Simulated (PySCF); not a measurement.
# Me2Se: NMR shifts at several levels of theory, part 2 of 2

PySCF 2.14.0. Atoms count from 0. Earlier steps stand in the parts before.

## Step 10: NMR shieldings: wB97X-D/pcSseg-1

What the job is given:

```
{"job": {"kind": "nmr", "xc": "wB97X-D", "basis": "pcSseg-1", "pop": false}, "charge": 0, "multiplicity": 1}
C      1.373310     0.400594     0.346614
Se     0.087918     0.594959    -1.109922
C     -1.369880    -0.393777    -0.268068
H      1.571869    -0.655923     0.510757
H      2.286487     0.908174     0.049616
H      0.967047     0.857036     1.246283
H     -1.046185    -1.414353    -0.076726
H     -2.209880    -0.391070    -0.956725
H     -1.647125     0.100353     0.660232
```

Level: GIAO wB97X-D/pcSseg-1 NMR shielding, non-relativistic, gas phase.

The log of the run:

```text
coarse grid: 32528 points
cycle   1  E = -2481.1299878174  dE = -9.736e-01  |g| = 6.424e-01  |ddm| = 2.588e+00
cycle   2  E = -2481.1440350124  dE = -1.405e-02  |g| = 3.035e-01  |ddm| = 3.066e-01
cycle   3  E = -2481.1480373286  dE = -4.002e-03  |g| = 6.165e-02  |ddm| = 1.183e-01
cycle   4  E = -2481.1483114936  dE = -2.742e-04  |g| = 8.729e-03  |ddm| = 4.461e-02
cycle   5  E = -2481.1483294371  dE = -1.794e-05  |g| = 2.861e-03  |ddm| = 1.481e-02
cycle   6  E = -2481.1483318838  dE = -2.447e-06  |g| = 8.546e-04  |ddm| = 3.677e-03
final grid: 67728 points
cycle   7  E = -2481.1481137084  dE = -1.181e-06  |g| = 1.018e-03  |ddm| = 2.273e-03
cycle   8  E = -2481.1481137839  dE = -7.546e-08  |g| = 8.822e-04  |ddm| = 1.286e-03
cycle   9  E = -2481.1481139751  dE = -1.912e-07  |g| = 7.772e-05  |ddm| = 6.020e-04
cycle  10  E = -2481.1481139763  dE = -1.273e-09  |g| = 3.762e-05  |ddm| = 1.053e-04
cycle  11  E = -2481.1481139766  dE = -2.337e-10  |g| = 5.859e-06  |ddm| = 4.180e-05
converged SCF energy = -2481.1481139766

GIAO shielding tensors (ppm)
atom      isotropic    diamagn.    paramagn.     s11        s22        s33       span
  0 C      171.405     247.937     -76.532    153.712    173.037    187.465     33.753
  1 Se    1752.641    2997.953   -1245.313   1492.789   1515.143   2249.990    757.200
  2 C      171.399     247.961     -76.562    153.691    173.114    187.393     33.701
  3 H       29.852      30.129      -0.277     23.908     27.529     38.119     14.211
  4 H       30.240      28.970       1.269     24.594     26.802     39.323     14.730
  5 H       29.851      30.098      -0.247     23.908     27.527     38.118     14.210
  6 H       29.841      30.130      -0.289     23.890     27.521     38.111     14.221
  7 H       30.236      28.988       1.248     24.591     26.802     39.316     14.725
  8 H       29.848      30.116      -0.268     23.901     27.531     38.113     14.212
```

Wall time 5.8 s (1 thread, shared host).

Key values: δ C0 15.7, Se1 0, H3 1.85 ppm (means over like atoms).

## Step 11: Shielding tensors: LC-wPBE/pcSseg-1

Settings changed since step 10:

```diff
@@ -1,2 +1,2 @@
-{"job": {"kind": "nmr", "xc": "wB97X-D", "basis": "pcSseg-1", "pop": false}, "charge": 0, "multiplicity": 1}
+{"job": {"kind": "nmr", "xc": "LC-wPBE", "basis": "pcSseg-1", "pop": false}, "charge": 0, "multiplicity": 1}
 C      1.373310     0.400594     0.346614
```

Level: GIAO LC-wPBE/pcSseg-1 NMR shielding, non-relativistic, gas phase.

The log of the run:

```text
coarse grid: 32528 points
cycle   1  E = -2480.7088942400  dE = -9.367e-01  |g| = 7.371e-01  |ddm| = 2.586e+00
cycle   2  E = -2480.7280510682  dE = -1.916e-02  |g| = 3.723e-01  |ddm| = 3.296e-01
cycle   3  E = -2480.7349016041  dE = -6.851e-03  |g| = 6.573e-02  |ddm| = 1.494e-01
cycle   4  E = -2480.7352805354  dE = -3.789e-04  |g| = 9.392e-03  |ddm| = 4.200e-02
cycle   5  E = -2480.7353065761  dE = -2.604e-05  |g| = 4.177e-03  |ddm| = 1.564e-02
cycle   6  E = -2480.7353113041  dE = -4.728e-06  |g| = 8.503e-04  |ddm| = 4.546e-03
final grid: 67728 points
cycle   7  E = -2480.7353062648  dE = -3.035e-07  |g| = 8.188e-04  |ddm| = 1.822e-03
cycle   8  E = -2480.7353064002  dE = -1.354e-07  |g| = 5.855e-04  |ddm| = 9.223e-04
cycle   9  E = -2480.7353064822  dE = -8.201e-08  |g| = 6.866e-05  |ddm| = 3.990e-04
cycle  10  E = -2480.7353064842  dE = -1.980e-09  |g| = 4.025e-05  |ddm| = 1.258e-04
cycle  11  E = -2480.7353064846  dE = -4.029e-10  |g| = 3.616e-06  |ddm| = 6.611e-05
converged SCF energy = -2480.7353064846

GIAO shielding tensors (ppm)
atom      isotropic    diamagn.    paramagn.     s11        s22        s33       span
  0 C      177.450     247.767     -70.317    160.088    180.352    191.910     31.822
  1 Se    1793.253    2997.570   -1204.317   1510.535   1560.361   2308.862    798.327
  2 C      177.446     247.788     -70.342    160.074    180.422    191.842     31.768
  3 H       29.888      29.967      -0.079     23.771     27.537     38.356     14.585
  4 H       30.246      28.892       1.354     24.346     26.721     39.672     15.326
  5 H       29.888      29.938      -0.050     23.771     27.535     38.357     14.586
  6 H       29.877      29.968      -0.090     23.754     27.530     38.348     14.594
  7 H       30.243      28.909       1.334     24.344     26.720     39.666     15.322
  8 H       29.885      29.957      -0.071     23.764     27.541     38.351     14.587
```

Run time: 7.6 s. Hardware: 1 thread, shared host.

This run: δ C0 13.6, Se1 0, H3 1.78 ppm (means over like atoms).

## Step 12: Nuclear shieldings: HSE06/pcSseg-1

Settings changed since step 11:

```diff
@@ -1,2 +1,2 @@
-{"job": {"kind": "nmr", "xc": "LC-wPBE", "basis": "pcSseg-1", "pop": false}, "charge": 0, "multiplicity": 1}
+{"job": {"kind": "nmr", "xc": "HSE06", "basis": "pcSseg-1", "pop": false}, "charge": 0, "multiplicity": 1}
 C      1.373310     0.400594     0.346614
```

With the program's defaults for keys left out, this is: GIAO HSE06/pcSseg-1 NMR shielding, non-relativistic, gas phase.

The log of the run:

```text
coarse grid: 32528 points
cycle   1  E = -2480.6795030410  dE = -1.003e+00  |g| = 7.185e-01  |ddm| = 2.649e+00
cycle   2  E = -2480.6737880047  dE =  5.715e-03  |g| = 5.210e-01  |ddm| = 4.989e-01
cycle   3  E = -2480.7034019340  dE = -2.961e-02  |g| = 1.617e-01  |ddm| = 4.110e-01
cycle   4  E = -2480.7095735847  dE = -6.172e-03  |g| = 2.955e-02  |ddm| = 1.822e-01
cycle   5  E = -2480.7098334258  dE = -2.598e-04  |g| = 1.491e-03  |ddm| = 3.416e-02
cycle   6  E = -2480.7098338917  dE = -4.659e-07  |g| = 5.605e-04  |ddm| = 2.303e-03
final grid: 67728 points
cycle   7  E = -2480.7097972779  dE = -1.873e-08  |g| = 7.914e-04  |ddm| = 1.757e-03
cycle   8  E = -2480.7097972536  dE =  2.424e-08  |g| = 8.999e-04  |ddm| = 1.513e-03
cycle   9  E = -2480.7097974047  dE = -1.511e-07  |g| = 8.146e-05  |ddm| = 7.152e-04
cycle  10  E = -2480.7097974065  dE = -1.817e-09  |g| = 1.248e-05  |ddm| = 1.013e-04
cycle  11  E = -2480.7097974066  dE = -2.819e-11  |g| = 8.704e-07  |ddm| = 1.223e-05
converged SCF energy = -2480.7097974066

GIAO shielding tensors (ppm)
atom      isotropic    diamagn.    paramagn.     s11        s22        s33       span
  0 C      169.235     248.020     -78.785    151.292    169.333    187.081     35.788
  1 Se    1751.461    2997.412   -1245.951   1511.318   1517.764   2225.301    713.983
  2 C      169.232     248.044     -78.811    151.281    169.405    187.010     35.729
  3 H       29.669      29.970      -0.302     23.730     27.322     37.954     14.224
  4 H       30.042      28.884       1.159     24.458     26.649     39.020     14.562
  5 H       29.668      29.940      -0.271     23.731     27.319     37.955     14.224
  6 H       29.657      29.970      -0.313     23.712     27.314     37.947     14.235
  7 H       30.040      28.900       1.139     24.456     26.648     39.014     14.558
  8 H       29.665      29.957      -0.292     23.723     27.323     37.949     14.226
```

Run time: 8.2 s. Hardware: 1 thread, shared host.

Key values: δ C0 17.0, Se1 0, H3 1.93 ppm (means over like atoms).

## Step 13: Nuclear shieldings: revPBE/pcSseg-1

Settings changed since step 12:

```diff
@@ -1,2 +1,2 @@
-{"job": {"kind": "nmr", "xc": "HSE06", "basis": "pcSseg-1", "pop": false}, "charge": 0, "multiplicity": 1}
+{"job": {"kind": "nmr", "xc": "revPBE", "basis": "pcSseg-1", "pop": false}, "charge": 0, "multiplicity": 1}
 C      1.373310     0.400594     0.346614
```

Level: GIAO revPBE/pcSseg-1 NMR shielding, non-relativistic, gas phase.

The log of the run:

```text
coarse grid: 32528 points
cycle   1  E = -2480.8306611917  dE = -1.008e+00  |g| = 8.871e-01  |ddm| = 2.702e+00
cycle   2  E = -2480.7547178685  dE =  7.594e-02  |g| = 8.804e-01  |ddm| = 9.000e-01
cycle   3  E = -2480.8652420936  dE = -1.105e-01  |g| = 2.994e-01  |ddm| = 8.483e-01
cycle   4  E = -2480.8890241312  dE = -2.378e-02  |g| = 4.563e-02  |ddm| = 3.519e-01
cycle   5  E = -2480.8896211629  dE = -5.970e-04  |g| = 4.403e-03  |ddm| = 6.102e-02
cycle   6  E = -2480.8896276036  dE = -6.441e-06  |g| = 1.209e-03  |ddm| = 6.883e-03
final grid: 67728 points
cycle   7  E = -2480.8895975929  dE =  2.794e-08  |g| = 1.349e-03  |ddm| = 2.701e-03
cycle   8  E = -2480.8895973073  dE =  2.857e-07  |g| = 1.725e-03  |ddm| = 2.548e-03
cycle   9  E = -2480.8895979779  dE = -6.706e-07  |g| = 3.260e-04  |ddm| = 1.427e-03
cycle  10  E = -2480.8895980070  dE = -2.910e-08  |g| = 3.843e-05  |ddm| = 3.629e-04
cycle  11  E = -2480.8895980072  dE = -2.206e-10  |g| = 3.398e-06  |ddm| = 3.902e-05
converged SCF energy = -2480.8895980072

GIAO shielding tensors (ppm)
atom      isotropic    diamagn.    paramagn.     s11        s22        s33       span
  0 C      164.182     247.560     -83.377    146.311    162.759    183.477     37.166
  1 Se    1655.260    2997.381   -1342.121   1415.709   1432.348   2117.722    702.013
  2 C      164.179     247.584     -83.404    146.302    162.832    183.405     37.103
  3 H       29.658      30.172      -0.514     23.960     27.343     37.671     13.711
  4 H       30.062      28.971       1.091     24.792     26.783     38.610     13.818
  5 H       29.658      30.139      -0.480     23.962     27.341     37.673     13.711
  6 H       29.648      30.173      -0.525     23.942     27.335     37.665     13.723
  7 H       30.059      28.989       1.070     24.790     26.783     38.604     13.813
  8 H       29.655      30.156      -0.501     23.954     27.344     37.667     13.713
```

Run time: 6.4 s. Hardware: 1 thread, shared host.

This run: δ C0 18.5, Se1 0, H3 1.98 ppm (means over like atoms).

## Step 14: Run by run: NMR shifts

Isotropic shieldings (ppm), means over like atoms, with basis size and wall time:

```csv
run,C0,H3,Se1,functions,time
KT3/pcSseg-1,166.5,29.78,1667,105,6.4 s
B97-D/pcSseg-1,162.1,29.82,1617,105,6.1 s
B3LYP/pcSseg-1,163.8,29.88,1668,105,4.2 s
mPW1PW91/pcSseg-1,169.0,29.84,1748,105,4.7 s
WP04/pcSseg-1,155.7,30.11,1531,105,4.4 s
B97-2/pcSseg-1,168.6,29.87,1726,105,4.4 s
BHandHLYP/pcSseg-1,170.3,29.99,1781,105,4.1 s
CAM-B3LYP/pcSseg-1,169.0,29.90,1711,105,5.6 s
wB97X-D/pcSseg-1,171.4,29.98,1753,105,5.8 s
LC-wPBE/pcSseg-1,177.4,30.00,1793,105,7.6 s
HSE06/pcSseg-1,169.2,29.79,1751,105,8.2 s
revPBE/pcSseg-1,164.2,29.79,1655,105,6.4 s
```

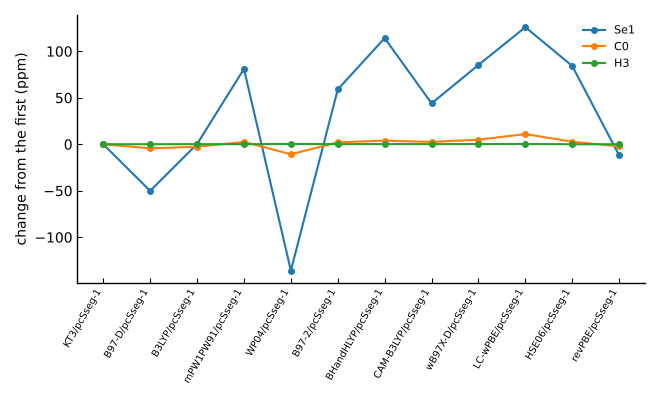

How the tabulated atoms move from run to run.

## Step 15: What came out

This closing draws on all 2 parts.

| quantity | value |
| --- | --- |
| 13C shifts against TMS (KT3/pcSseg-1, means over atoms taken as alike) | 18.2 ppm |
| 1H shifts against TMS (KT3/pcSseg-1, means over atoms taken as alike) | 1.98 ppm |
| shieldings of Se (KT3/pcSseg-1) | Se1 1667.3 ppm |
| range of the shielding of Se1 | 1531 to 1793 ppm |

Single values in the summary come from the first run of each kind that ended normally (KT3/pcSseg-1), which need not be the best level. At KT3/pcSseg-1: The largest span, 672 ppm, is at Se1, where the paramagnetic term is -1335 ppm. Across the 12 runs the shielding of Se1 moves most, between 1531 (WP04/pcSseg-1) and 1793 ppm (LC-wPBE/pcSseg-1). Spin-orbit coupling is left out, which matters for shieldings and couplings at and beside the heavy atoms.
